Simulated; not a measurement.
C4H8F2 (SMILES CCC(C)(F)F)

```xyz
14

C     1.4455   -0.0767   -0.8142
C     0.5753   -0.8056    0.2116
C    -0.4696    0.1029    0.8841
C    -1.5272    0.6045   -0.1011
F    -1.1059   -0.6224    1.8768
F     0.1573    1.1876    1.4743
H     0.8404    0.2424   -1.6879
H     1.9338    0.8094   -0.3566
H     2.2379   -0.7642   -1.1782
H     0.0674   -1.6623   -0.2827
H     1.2406   -1.2214    0.9992
H    -1.0798    1.3017   -0.8397
H    -2.3198    1.1526    0.4509
H    -1.9959   -0.2486   -0.6365
```

Computed with SCF r2SCAN, Gaussian basis.

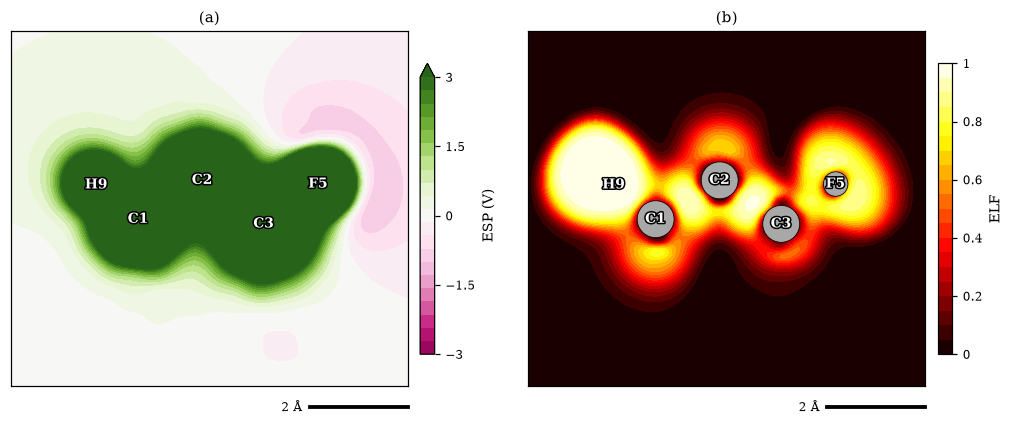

Figure 1. (a) molecular electrostatic potential; (b) electron localisation function on the plane of atoms C1, C2 and C3. Grey discs cover the atomic cores in the ELF map.

**What does the map show?**

The section cuts through C, F and H sites.
C–F (1.38 Å): the ELF peaks at about 0.80 between the atoms; a polar covalent bond.
C–C (1.53 Å): the ELF peaks at about 0.95 between the atoms: a covalent bond.
C–H (1.11 Å): the ELF climbs to about 1 towards the hydrogen, as it does in any bond to H; a covalent bond by its length.
The ELF also peaks beside F5, away from the bonds: lone-pair regions.
In this plane, outside the dense part of the molecule, the potential is most negative (−1.0 V) near F5.

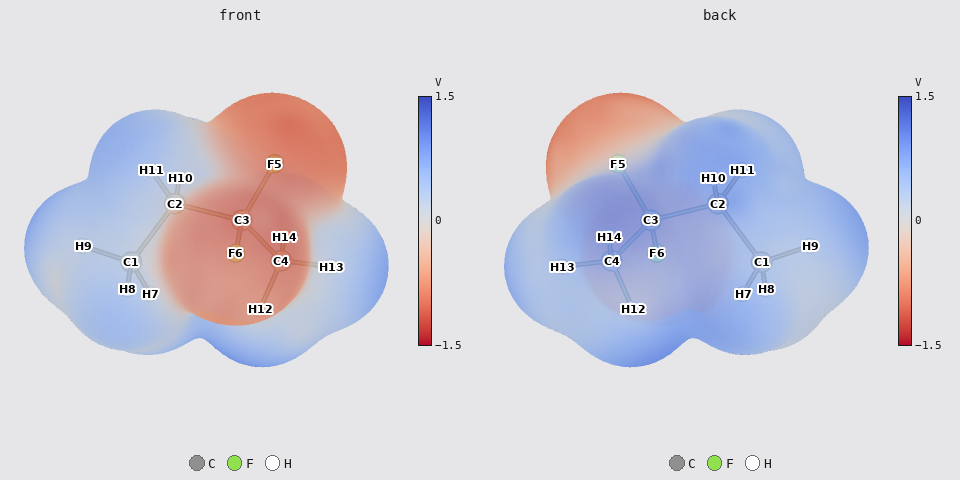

Figure 2. The electrostatic potential painted on the density surface at 0.002 e/bohr³, seen from the front and from behind; red is negative and blue positive.

**Which sites attract a positive test charge, and which a negative one?**

A positive charge is drawn to the negative regions and a negative charge to the positive ones. The most negative region (about −1.0 V) lies over F5, the most positive (about +0.9 V) over H12 and H14.

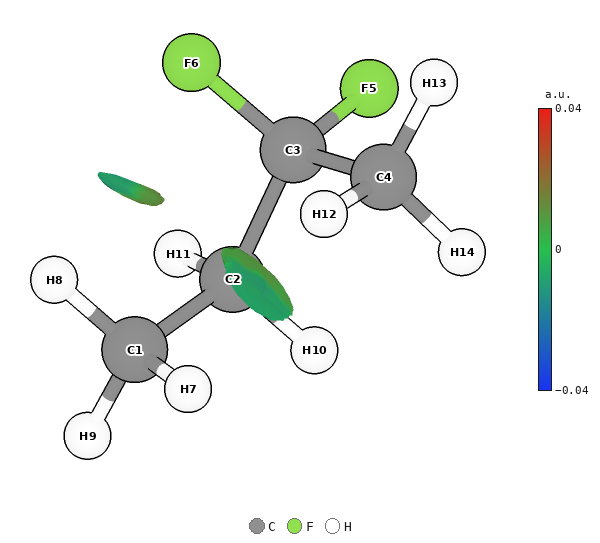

Figure 3. Non-covalent interaction (NCI) plot: the surface where the reduced density gradient is 0.6, for densities under 0.05 a.u., coloured by sign(λ₂)ρ; seen at an oblique angle.

**What holds or crowds the atoms apart from the covalent bonds?**

Between H12 and C4 on one side and H7 and C1 on the other: a weak contact, attractive (blue-green) on one side and crowded (olive to red) on the other; near H8, F6 and C1: mostly steric crowding (olive to red).

The run behind this (14 atoms in its input) needed 7.9 s on one thread of Arm Neoverse V1. The host was shared, and the program was a development build.
